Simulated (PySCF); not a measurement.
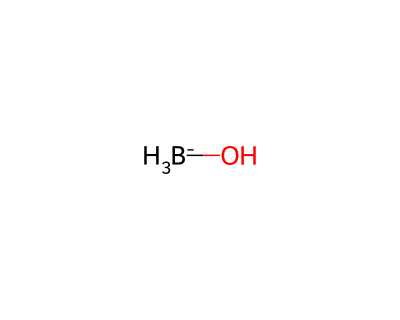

Source: calculation with PySCF.

Charge −1, singlet.

> Transcribe the drawing into SMILES.

[BH3-]O

> What is the molecular formula?

BH4O, charge -1.

> An optimisation with PBE0-D3(BJ)/def2-SVP gave a structure of which point group?

Cs.

Run time: the PBE0-D3(BJ)/def2-SVP geometry optimisation behind this (6 atoms in its input) needed 1.5 s on one thread (processor not recorded).
